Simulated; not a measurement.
SiH4OF2: several calculations on one system

## 1. Relaxation

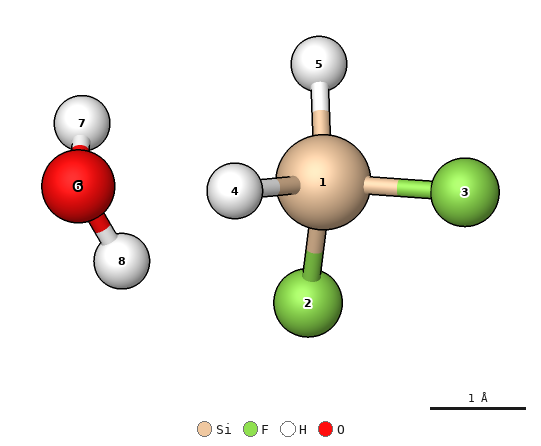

Starting structure of SiH₄OF₂. Style: ball-and-stick. Shown at a tilt.

The run was meant to prepare an end point of a later path (reaction) calculation, from a guessed geometry; whether the relaxed structure still is that end point isn't judged here.

Computed with RKS B3LYP/6-31G*.

The input:
```yaml
crystal:
  periodic: [false, false, false]
  atoms:
    - { symbol: Si, position_ang: [0.281437, 0.053904, -0.110526] }
    - { symbol: F, position_ang: [0.215597, -0.05016, 1.488878] }
    - { symbol: F, position_ang: [1.846361, 0.004304, -0.475037] }
    - { symbol: H, position_ang: [-0.23485, 1.353928, -0.569386] }
    - { symbol: H, position_ang: [-0.326085, -1.148794, -0.713854] }
    - { symbol: O, position_ang: [-2.433369, 0.050848, 0.842484] }
    - { symbol: H, position_ang: [-2.777742, -0.841921, 0.670566] }
    - { symbol: H, position_ang: [-1.899749, -0.051808, 1.666874] }
basis:
  gaussian: { orbitals: "6-31G*" }
hamiltonian:
  xc: b3lyp
relax:
  f_tol: 0.03
  max_steps: 50
```

Run as
```bash
dft run input.yaml --threads 1 --pin off --max-ram 2048MiB --backend cpu --events-out ev --progress --plain --runs-dir out
```

**Where does the relaxation end?**

After 6 accepted moves (7 points after the start) the energy has fallen by 1.98 kJ/mol. Largest force component: 0.63 eV/Å at the start, 0.014 eV/Å at the end. The line search rejected the trial step at point 1 of the run, counted from 0. The largest move after the best rigid fit is that of H8, 0.19 Å. By element the largest moves are H 0.19 Å, O 0.13 Å, F 0.09 Å, Si 0.03 Å. Some distances before and after: Si1–O6 2.877 → 2.738 Å, O6–H8 0.987 → 0.971 Å, Si1–F2 1.604 → 1.616 Å.

Step by step:

```json
{"step": "0", "E − E(0), kJ/mol": "0.00", "largest force component, eV/Å": "0.6293", "note": ""}
{"step": "1", "E − E(0), kJ/mol": "3.65", "largest force component, eV/Å": "1.3690", "note": "rejected"}
{"step": "2", "E − E(0), kJ/mol": "-0.87", "largest force component, eV/Å": "0.5187", "note": ""}
{"step": "3", "E − E(0), kJ/mol": "-1.24", "largest force component, eV/Å": "0.2474", "note": ""}
{"step": "4", "E − E(0), kJ/mol": "-1.80", "largest force component, eV/Å": "0.1280", "note": ""}
{"step": "5", "E − E(0), kJ/mol": "-1.81", "largest force component, eV/Å": "0.1345", "note": ""}
{"step": "6", "E − E(0), kJ/mol": "-1.94", "largest force component, eV/Å": "0.0856", "note": ""}
{"step": "7", "E − E(0), kJ/mol": "-1.98", "largest force component, eV/Å": "0.0139", "note": ""}
```

Final geometry:

```xyz
8

Si    0.2584    0.0321   -0.0991
F     0.2574   -0.1318    1.5081
F     1.8165    0.0302   -0.5036
H    -0.2763    1.3466   -0.4930
H    -0.3303   -1.1597   -0.7430
O    -2.3433    0.0243    0.7549
H    -2.7014   -0.8762    0.7129
H    -2.0095    0.1049    1.6627
```

The end point in the same view:

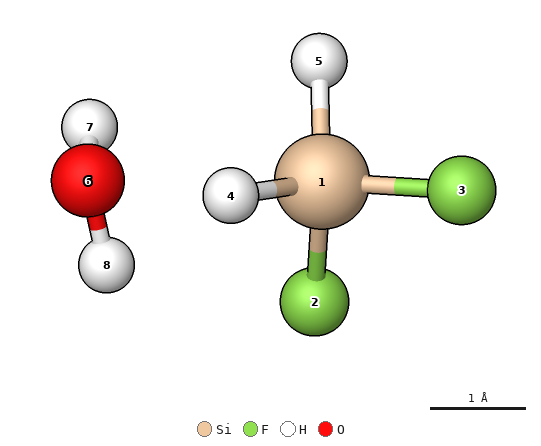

## 2. Relaxation

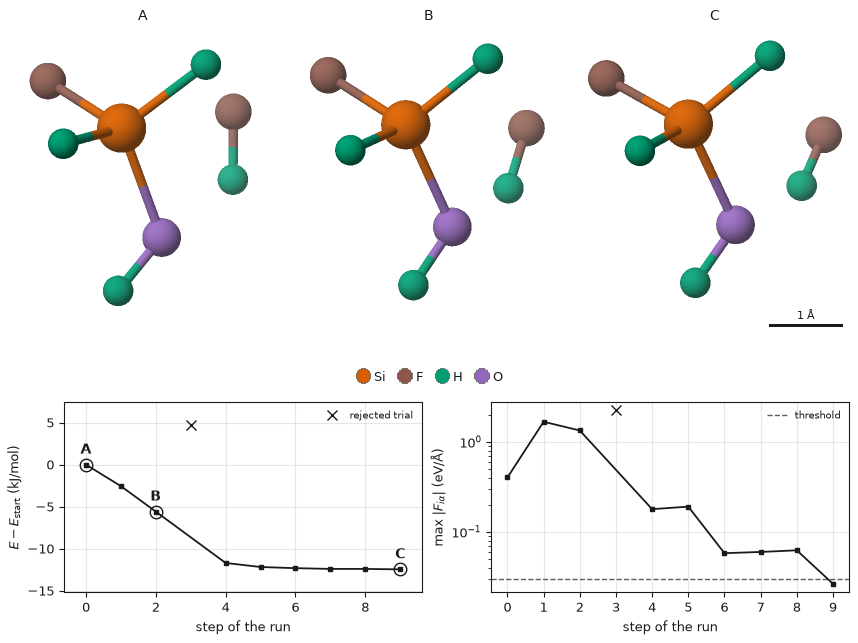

Frames of a relaxation of SiH₄OF₂, marked on the history of the run. A ball-and-stick model, seen from a free direction.

The run was meant to prepare an end point of a later path (reaction) calculation, from a guessed geometry; whether the relaxed structure still is that end point isn't judged here.

These are results of RKS B3LYP/6-31G* in the program, not measurements. Set-up: no spin polarisation; force threshold 0.03 eV/Å; at most 50 steps.

Question: What happens along the run?

Answer: The largest move after the best rigid fit is that of an F atom, 0.47 Å. Largest moves by element: F 0.47 Å, H 0.34 Å, O 0.21 Å, Si 0.12 Å. Some distances before and after: F–H 0.932 → 0.947 Å, H–Si 1.488 → 1.482 Å. Among the angles between lasting bonds that change: H–Si–O 108.8° → 106.0°, Si–O–H 114.5° → 117.2°, H–Si–H 111.9° → 114.1°. Over 8 accepted moves (9 points after the start) the energy falls by 12.4 kJ/mol. Largest force component: 0.4 eV/Å at the start, 0.026 eV/Å at the end. The line search rejected the trial step at point 3 of the run, counted from 0. Cost: 27 s on 1 thread of Arm Neoverse V1 (shared host), peak memory 0.14 GiB. From step 0 to 2: an H atom moves most (0.37 Å), energy −5.58 kJ/mol. From step 2 to 9: an F atom moves most (0.21 Å), energy −6.87 kJ/mol.

Limits of the set-up: the start holds two separate molecules, 2.2 Å apart at their closest, whose relative position is a soft coordinate and is computed without a dispersion correction.

## 3. Path

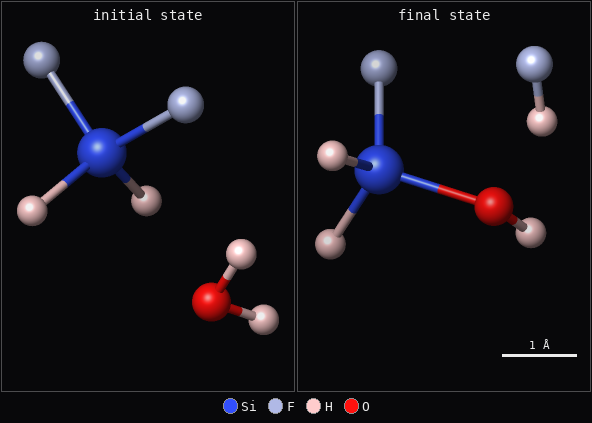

The two relaxed end points of a path for SiH$_{4}$OF$_{2}$, made up at the start of SiH₂F₂ and H$_{2}$O. The picture is a ball-and-stick view, seen from a free direction.

Theory: RKS B3LYP/6-31G*.

Run with 9 movable images; climbing image; force threshold 0.03 eV/Å; iteration limit 60.

Start:
```xyz
8

Si    0.2584    0.0323   -0.0989
F     0.2573   -0.1318    1.5082
F     1.8166    0.0307   -0.5032
H    -0.2764    1.3467   -0.4928
H    -0.3300   -1.1596   -0.7431
O    -2.3433    0.0240    0.7547
H    -2.7013   -0.8766    0.7126
H    -2.0097    0.1045    1.6625
```

End:
```xyz
8

Si   -0.3004   -0.0920   -0.5006
F    -0.5935    0.9082    2.5645
F     1.0313   -0.8455   -0.0165
H    -0.1095    1.3656   -0.4582
H    -0.6327   -0.6194   -1.8454
O    -1.5739   -0.4209    0.5309
H    -1.9674   -1.3042    0.4802
H    -1.1822    0.3785    2.0452
```

What barrier does the band find between them, and by what path?

Forward barrier 1.32 eV, backward barrier 0.76 eV, with image 6 at the top; the reaction energy is +0.56 eV. Breaking: O6–H8 (0.97 → 1.17 at the top → 1.76 Å), Si1–F2 (1.62 → 1.94 at the top → 3.24 Å). Forming: F2–H8 (2.28 → 1.20 at the top → 0.95 Å), Si1–O6 (2.74 → 1.84 at the top → 1.67 Å). The band converged in 15 iterations. The largest component of the band force went from 8 to 0.016 eV/Å. The climbing image converged on the top of the path. Its vibrational analysis gives one imaginary mode (744i cm⁻¹), as a transition state must have.

Energies of the converged images:

```csv
image,path (Å),E (eV)
0,0.00,0.000
1,0.49,0.032
2,0.98,0.099
3,1.47,0.279
4,1.97,0.605
5,2.46,0.929
6,2.95,1.320
7,3.34,0.990
8,3.72,0.682
9,4.11,0.579
10,4.49,0.561
```

The geometry at the top of the path:

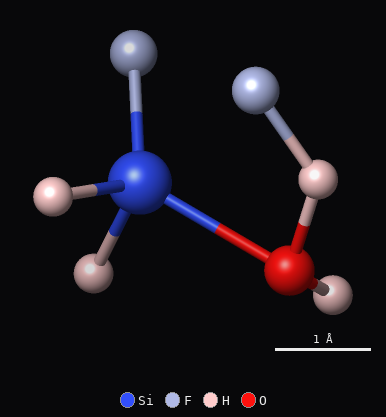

Limits of the set-up: the start holds two separate molecules, 2.3 Å apart at their closest, whose relative position is a soft coordinate and is computed without a dispersion correction.
